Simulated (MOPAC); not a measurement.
# Run report: C4H4N2 (charge +1), single-point calculation

C4H4N2 (pyrimidine), charge +1, multiplicity 2, computed with RM1, UHF (MOPAC 23.2.5).

The geometry was optimised with RM1.

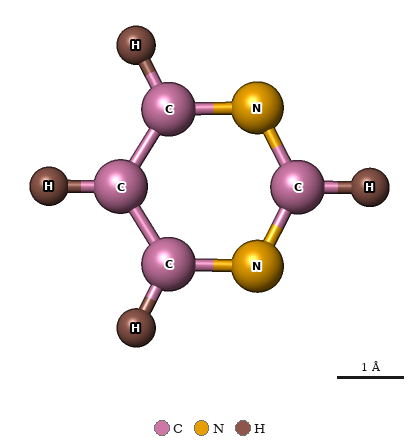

**Figure 1.** The structure as given in the input (ball-and-stick view, seen on its broad side).

## Input (run.mop)
```
RM1 CHARGE=1 1SCF UHF DOUBLET DISP THREADS=1 AUX(PRECISION=6)
C4H4N2

C 0.724220 1 -0.365147 1 -0.820497 1
C -0.138771 1 -1.243918 1 -0.158270 1
N -0.999544 1 -0.835577 1 0.804047 1
C -0.973289 1 0.497060 1 1.091549 1
N -0.175872 1 1.437948 1 0.510007 1
C 0.666791 1 0.981127 1 -0.446436 1
H 1.410209 1 -0.713873 1 -1.593466 1
H -0.159458 1 -2.317841 1 -0.389969 1
H -1.667614 1 0.849819 1 1.873211 1
H 1.309061 1 1.739291 1 -0.915666 1
```

Launched with:
```bash
mopac run.mop
```

## Log
```
MOPAC v23.2.5
RM1 CALCULATION RESULTS

 *  RM1        - The RM1 Hamiltonian to be used
 *  DOUBLET    - SPIN STATE DEFINED AS A DOUBLET
 *  UHF        - UNRESTRICTED HARTREE-FOCK CALCULATION
 *
 *
 *
 *                 CHARGE ON SYSTEM = +1
 *
 *
 *
 *  1SCF       - DO 1 SCF AND THEN STOP
 *  THREADS=1  - MULTI-THREADING NOT USED
 *  AUX        - OUTPUT AUXILIARY INFORMATION
 *  DISP       - PRINT DISPERSION AND HYDROGEN BOND ENERGIES
RM1 CHARGE=1 1SCF UHF DOUBLET DISP THREADS=1 AUX(PRECISION=6)
 C4H4N2

   ATOM   CHEMICAL          X               Y               Z
  NUMBER   SYMBOL      (ANGSTROMS)     (ANGSTROMS)     (ANGSTROMS)

     1       C          0.72422000  *  -0.36514700  *  -0.82049700  *
     2       C         -0.13877100  *  -1.24391800  *  -0.15827000  *
     3       N         -0.99954400  *  -0.83557700  *   0.80404700  *
     4       C         -0.97328900  *   0.49706000  *   1.09154900  *
     5       N         -0.17587200  *   1.43794800  *   0.51000700  *
     6       C          0.66679100  *   0.98112700  *  -0.44643600  *
     7       H          1.41020900  *  -0.71387300  *  -1.59346600  *
     8       H         -0.15945800  *  -2.31784100  *  -0.38996900  *
     9       H         -1.66761400  *   0.84981900  *   1.87321100  *
    10       H          1.30906100  *   1.73929100  *  -0.91566600  *

          CARTESIAN COORDINATES

    NO.       ATOM           X           Y           Z

     1         C          0.7242     -0.3651     -0.8205
     2         C         -0.1388     -1.2439     -0.1583
     3         N         -0.9995     -0.8356      0.8040
     4         C         -0.9733      0.4971      1.0915
     5         N         -0.1759      1.4379      0.5100
     6         C          0.6668      0.9811     -0.4464
     7         H          1.4102     -0.7139     -1.5935
     8         H         -0.1595     -2.3178     -0.3900
     9         H         -1.6676      0.8498      1.8732
    10         H          1.3091      1.7393     -0.9157

           Empirical Formula: C4 H4 N2  =    10 atoms

      MOLECULAR POINT GROUP   :   C2v

 DOUBLET STATE CALCULATION

          UHF CALCULATION, NO. OF ALPHA ELECTRONS =   15
                           NO. OF BETA  ELECTRONS =   14

 -------------------------------------------------------------------------------
 RM1 CHARGE=1 1SCF UHF DOUBLET DISP THREADS=1 AUX(PRECISION=6)
 C4H4N2

     1SCF WAS SPECIFIED, SO BFGS WAS NOT USED
     SCF FIELD WAS ACHIEVED

                              RM1 CALCULATION

          FINAL HEAT OF FORMATION =        274.62816 KCAL/MOL =    1149.04421 KJ/MOL

          TOTAL ENERGY            =     -22277.82779 KCAL/MOL = ELECTRONIC ENERGY + CORE-CORE REPULSION
          ENERGY OF ATOMS         =      22552.45595 KCAL/MOL
                              SUM =        274.62816 KCAL/MOL
          DISPERSION ENERGY       =          0.00000 KCAL/MOL
                              SUM =        274.62816 KCAL/MOL = FINAL HEAT OF FORMATION

          TOTAL ENERGY            =       -966.05805 EV
          ELECTRONIC ENERGY       =      -3437.20658 EV
          CORE-CORE REPULSION     =       2471.14853 EV
          COSMO AREA              =        111.92 SQUARE ANGSTROMS
          COSMO VOLUME            =         99.39 CUBIC ANGSTROMS

          IONIZATION POTENTIAL    =         16.247092 EV
          ALPHA SOMO LUMO (EV)    =        -16.307 -7.163
          BETA  SOMO LUMO (EV)    =        -16.247 -9.889
          NO. OF ALPHA ELECTRONS  =         15
          NO. OF BETA  ELECTRONS  =         14
          MOLECULAR WEIGHT        =         80.0890         POINT GROUP:  C2v

          MOLECULAR DIMENSIONS (Angstroms)

            Atom       Atom       Distance
            H     9    H     7     4.89244
            H    10    H     8     4.34663
            N     5    N     3     0.00090

          SCF CALCULATIONS        =          1

          WALL-CLOCK TIME         =      0.008 SECONDS
          COMPUTATION TIME        =      0.010 SECONDS

   ATOM   CHEMICAL          X               Y               Z
  NUMBER   SYMBOL      (ANGSTROMS)     (ANGSTROMS)     (ANGSTROMS)

     1       C          0.72422000  *  -0.36514700  *  -0.82049700  *
     2       C         -0.13877100  *  -1.24391800  *  -0.15827000  *
     3       N         -0.99954400  *  -0.83557700  *   0.80404700  *
     4       C         -0.97328900  *   0.49706000  *   1.09154900  *
     5       N         -0.17587200  *   1.43794800  *   0.51000700  *
     6       C          0.66679100  *   0.98112700  *  -0.44643600  *
     7       H          1.41020900  *  -0.71387300  *  -1.59346600  *
     8       H         -0.15945800  *  -2.31784100  *  -0.38996900  *
     9       H         -1.66761400  *   0.84981900  *   1.87321100  *
    10       H          1.30906100  *   1.73929100  *  -0.91566600  *

                             CARTESIAN COORDINATES

   1    C        0.724220000    -0.365147000    -0.820497000
   2    C       -0.138771000    -1.243918000    -0.158270000
   3    N       -0.999544000    -0.835577000     0.804047000
   4    C       -0.973289000     0.497060000     1.091549000
   5    N       -0.175872000     1.437948000     0.510007000
   6    C        0.666791000     0.981127000    -0.446436000
   7    H        1.410209000    -0.713873000    -1.593466000
   8    H       -0.159458000    -2.317841000    -0.389969000
   9    H       -1.667614000     0.849819000     1.873211000
  10    H        1.309061000     1.739291000    -0.915666000

           Empirical Formula: C4 H4 N2  =    10 atoms

      MOLECULAR POINT GROUP   :   C2v

          ALPHA EIGENVALUES
 -46.53182 -40.62792 -38.36798 -31.31053 -31.26393 -24.51906 -24.29624 -22.90052
 -21.81036 -20.55149 -20.25777 -18.13210 -18.04199 -17.74936 -16.30653  -7.16270
  -6.31364  -3.92256  -3.45433  -3.40153  -3.00498  -2.70849  -2.35945  -1.71865
  -1.53583  -1.29498  -0.68280   0.36653

           BETA EIGENVALUES
 -46.31956 -40.57205 -37.80567 -31.12350 -31.07350 -24.38712 -24.21798 -22.69650
 -20.76734 -20.51003 -20.16997 -18.08114 -18.05596 -16.24709  -9.88861  -5.81702
  -5.81228  -3.51652  -3.32284  -3.29896  -2.84025  -2.55324  -2.25621  -1.62340
  -1.50495  -1.24057  -0.54908   0.43002

              NET ATOMIC CHARGES AND DIPOLE CONTRIBUTIONS

  ATOM NO.   TYPE          CHARGE      No. of ELECS.   s-Pop       p-Pop
    1          C           0.005993        3.9940     1.23407     2.75994
    2          C           0.138713        3.8613     1.21625     2.64504
    3          N          -0.232536        5.2325     1.78588     3.44666
    4          C           0.318635        3.6814     1.23377     2.44759
    5          N          -0.232571        5.2326     1.78586     3.44671
    6          C           0.138723        3.8613     1.21624     2.64504
    7          H           0.202432        0.7976     0.79757
    8          H           0.214594        0.7854     0.78541
    9          H           0.231405        0.7686     0.76859
   10          H           0.214613        0.7854     0.78539
 DIPOLE           X         Y         Z       TOTAL
 POINT-CHG.     1.631    -0.829    -1.838     2.594
 HYBRID         0.548    -0.278    -0.616     0.870
 SUM            2.179    -1.107    -2.455     3.464

          ATOMIC ORBITAL ELECTRON POPULATIONS

     Atom    s        px        py        pz
    1  C   1.23407   0.88626   0.97468   0.89900
    2  C   1.21625   0.79691   1.03776   0.81037
    3  N   1.78588   1.18254   1.13369   1.13042
    4  C   1.23377   0.78949   0.84415   0.81396
    5  N   1.78586   1.06434   1.29972   1.08266
    6  C   1.21624   0.86503   0.94220   0.83781
    7  H   0.79757
    8  H   0.78541
    9  H   0.76859
   10  H   0.78539

                    (SZ)    =    0.500000
                    (S**2)  =    0.764978

          ATOMIC ORBITAL SPIN POPULATIONS

    Atom   Total    s     px     py     pz
         Atomic
    1  C  0.7014  0.025  0.320  0.039  0.317
    2  C  0.0384 -0.001  0.021 -0.005  0.023
    3  N  0.0126  0.002  0.008 -0.006  0.009
    4  C  0.2439  0.009  0.112  0.013  0.111
    5  N  0.0126  0.002  0.009 -0.007  0.009
    6  C  0.0384 -0.001  0.027 -0.014  0.026
    7  H -0.0305 -0.031
    8  H -0.0030 -0.003
    9  H -0.0107 -0.011
   10  H -0.0030 -0.003

 *                    *
 * JOB ENDED NORMALLY *
 *                    *

 TOTAL JOB TIME:             0.02 SECONDS

 == MOPAC DONE ==
```

## Key numbers

| quantity | value |
| --- | --- |
| outcome | converged |
| total energy | −35.501979 hartree |
| dispersion energy | 0.000000 hartree |
| heat of formation | 274.63 kcal/mol |
| basis functions | 28 |
| ⟨S²⟩ | 0.765 |
| hardware | 1 thread of Intel Xeon @ 2.90GHz (Ice Lake), 64 GiB of memory available, shared host |
| peak memory | 0.071 GiB |

## Notes

MOPAC's energies along a path are heats of formation.
